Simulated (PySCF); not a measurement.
## Geometry relaxation, with input and output: Si4H8

The run: geometry relaxation of Si4H8. Method and program: PBE0-D3(BJ)/def2-SVP geometry optimisation, gas phase (PySCF 2.14.0).

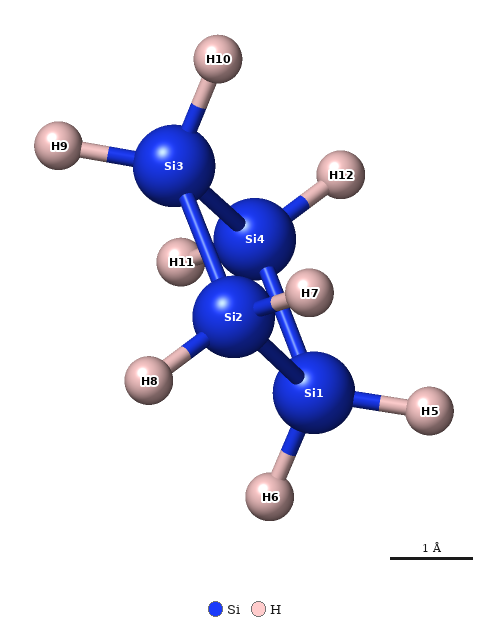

*The structure as given in the input (ball-and-stick view, seen at a tilt; atoms are numbered from 1 in the order of the input).*

### Input file
```
{"job": {"xc": "PBE0", "basis": "def2-SVP", "d3": "d3bj", "grid": 1, "shake": 0.01, "kind": "geom"}, "charge": 0, "multiplicity": 1}
Si     0.380400    -1.649930     0.097540
Si    -1.614940    -0.345940     0.255160
Si    -0.381560     1.620530    -0.116110
Si     1.642040     0.343210    -0.265630
H      0.707240    -2.422810     1.270280
H      0.399810    -2.616280    -0.987710
H     -2.307180    -0.419160     1.543390
H     -2.655780    -0.628810    -0.720370
H     -0.721120     2.417320    -1.274800
H     -0.399910     2.621010     0.977940
H      2.331170     0.421650    -1.524750
H      2.659520     0.630930     0.736050
```

The first line tells a small driver script what to run in PySCF; the rest is the geometry in Å.

Run as:
```bash
OMP_NUM_THREADS=1 python <driver script> task.json out
```

### The program's output
```
step   0  E = -1161.91199966  max force = 0.022468
step   1  E = -1161.91975598  max force = 0.003249
step   2  E = -1161.91997416  max force = 0.000933
step   3  E = -1161.92000024  max force = 0.000359
step   4  E = -1161.92000516  max force = 0.000244
optimisation converged
```

### Trajectory as extended XYZ (Å, eV, eV/Å), 5 frames, from step=0 to step=4
```
12
Properties=species:S:1:pos:R:3:forces:R:3 step=0 energy=-31617.23594
Si    0.3804   -1.6499    0.0975   -0.2992   1.0435  -0.2720
Si   -1.6149   -0.3459    0.2552    0.6088  -0.0865   0.0790
Si   -0.3816    1.6205   -0.1161    0.5312  -0.3093   0.5855
Si    1.6420    0.3432   -0.2656   -1.1168  -0.1725   0.4761
H     0.7072   -2.4228    1.2703    0.2576  -0.4144   1.0232
H     0.3998   -2.6163   -0.9877   -0.0247  -0.4327  -0.7912
H    -2.3072   -0.4192    1.5434   -0.1331   0.0204   0.6718
H    -2.6558   -0.6288   -0.7204   -0.4650  -0.1710  -0.7278
H    -0.7211    2.4173   -1.2748   -0.2370   0.3290  -0.9788
H    -0.3999    2.6210    0.9779    0.0314   0.0246   0.3997
H     2.3312    0.4217   -1.5248    0.4261   0.0100  -1.1554
H     2.6595    0.6309    0.7360    0.4207   0.1591   0.6898
12
Properties=species:S:1:pos:R:3:forces:R:3 step=1 energy=-31617.44700
Si    0.2585   -1.5861    0.0948    0.0750  -0.1619   0.1086
Si   -1.6604   -0.2095    0.3252   -0.0726   0.0011  -0.0461
Si   -0.3106    1.7219   -0.0113   -0.1189   0.0284  -0.1304
Si    1.6030    0.3398   -0.2440    0.1602   0.0647  -0.0700
H     0.5981   -2.3600    1.3419   -0.0197   0.0732  -0.1399
H     0.2320   -2.5347   -1.0720   -0.0204   0.0864   0.0952
H    -2.3124   -0.2665    1.6759    0.0369  -0.0214  -0.0625
H    -2.7024   -0.4585   -0.7293    0.0630   0.0643   0.0748
H    -0.6547    2.5099   -1.2452    0.0176  -0.0528   0.1086
H    -0.2760    2.6475    1.1674    0.0189  -0.0230  -0.0383
H     2.2743    0.4014   -1.5929   -0.0984   0.0092   0.1671
H     2.6319    0.5920    0.8211   -0.0417  -0.0680  -0.0669
12
Properties=species:S:1:pos:R:3:forces:R:3 step=2 energy=-31617.45294
Si    0.2641   -1.5853    0.0992    0.0239  -0.0214   0.0480
Si   -1.6587   -0.2114    0.3244    0.0068  -0.0095  -0.0178
Si   -0.3172    1.7193   -0.0159   -0.0424  -0.0205  -0.0397
Si    1.6034    0.3429   -0.2430    0.0224   0.0398   0.0025
H     0.6079   -2.3572    1.3364    0.0016   0.0074  -0.0182
H     0.2317   -2.5276   -1.0637   -0.0129   0.0077   0.0002
H    -2.3072   -0.2744    1.6721    0.0026  -0.0098   0.0013
H    -2.6992   -0.4488   -0.7258    0.0006   0.0241   0.0041
H    -0.6646    2.5045   -1.2429    0.0010  -0.0024   0.0120
H    -0.2787    2.6449    1.1596    0.0109   0.0068   0.0007
H     2.2655    0.4090   -1.5851   -0.0176   0.0050   0.0135
H     2.6345    0.5816    0.8165    0.0032  -0.0272  -0.0065
12
Properties=species:S:1:pos:R:3:forces:R:3 step=3 energy=-31617.45365
Si    0.2690   -1.5849    0.1023    0.0076   0.0093   0.0071
Si   -1.6572   -0.2148    0.3253    0.0113  -0.0128   0.0005
Si   -0.3226    1.7178   -0.0178   -0.0101  -0.0123   0.0034
Si    1.6032    0.3473   -0.2427   -0.0097   0.0184   0.0137
H     0.6167   -2.3572    1.3359    0.0030  -0.0054   0.0084
H     0.2319   -2.5246   -1.0615   -0.0052  -0.0048  -0.0101
H    -2.3046   -0.2820    1.6730   -0.0028  -0.0013   0.0056
H    -2.6987   -0.4450   -0.7246   -0.0060   0.0058  -0.0057
H    -0.6727    2.5018   -1.2433   -0.0004   0.0042  -0.0078
H    -0.2811    2.6452    1.1563    0.0035   0.0056   0.0000
H     2.2596    0.4162   -1.5852    0.0025   0.0002  -0.0171
H     2.6379    0.5776    0.8141    0.0063  -0.0070   0.0021
12
Properties=species:S:1:pos:R:3:forces:R:3 step=4 energy=-31617.45379
Si    0.2730   -1.5843    0.1035    0.0033   0.0080  -0.0076
Si   -1.6561   -0.2185    0.3273    0.0045  -0.0091   0.0056
Si   -0.3267    1.7169   -0.0175   -0.0002  -0.0027   0.0126
Si    1.6024    0.3514   -0.2434   -0.0084   0.0056   0.0051
H     0.6238   -2.3575    1.3359    0.0010  -0.0033   0.0063
H     0.2333   -2.5228   -1.0617   -0.0007  -0.0026  -0.0038
H    -2.3031   -0.2878    1.6753   -0.0021   0.0015   0.0022
H    -2.6982   -0.4460   -0.7228   -0.0020  -0.0011  -0.0026
H    -0.6786    2.4998   -1.2435    0.0001   0.0008  -0.0061
H    -0.2837    2.6463    1.1552   -0.0004   0.0031  -0.0015
H     2.2551    0.4215   -1.5881    0.0021  -0.0014  -0.0102
H     2.6402    0.5784    0.8113    0.0030   0.0012   0.0001
```

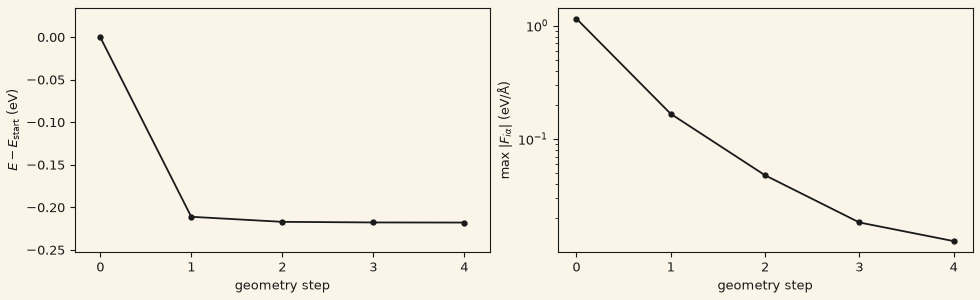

*Progress of the relaxation, step by step (steps are counted from 0).*

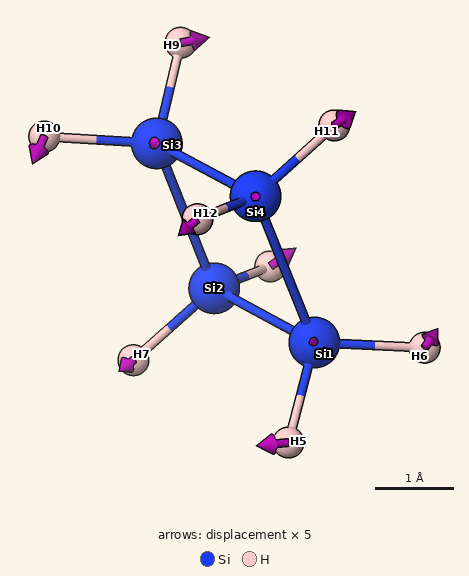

*The starting structure with the displacements as pink arrows, magnified 5 times (ball-and-stick view, seen at a tilt). The two geometries are laid on each other by the best rigid fit.*

H5 moves most after the best rigid fit: 0.093 Å. Largest moves by element: H 0.093 Å, Si 0.030 Å. Distances before and after: Si1–H5 1.442 → 1.497 Å, Si1–H6 1.453 → 1.497 Å, Si2–H7 1.464 → 1.497 Å, Si3–Si4 2.398 → 2.374 Å. Among the angles that change: H9–Si3–H10 102.5° → 108.9°, H5–Si1–H6 104.4° → 108.9°, H11–Si4–H12 104.9° → 108.9°. Over 4 geometry steps the energy falls by 0.218 eV. The largest force component goes from 1.2 to 0.013 eV/Å. (Atoms are counted from 1 in the order of the input.)

### Summary

| quantity | value |
| --- | --- |
| outcome | converged |
| total energy | −1161.920005 hartree |
| dipole moment | 0.01 D |
| point group | D4h |
| hardware | 1 CPU thread, shared host |
| wall time | 23 s |
| peak memory | 0.47 GiB |

Hardware used: one thread of Arm Neoverse V1. The machine was shared with other jobs.
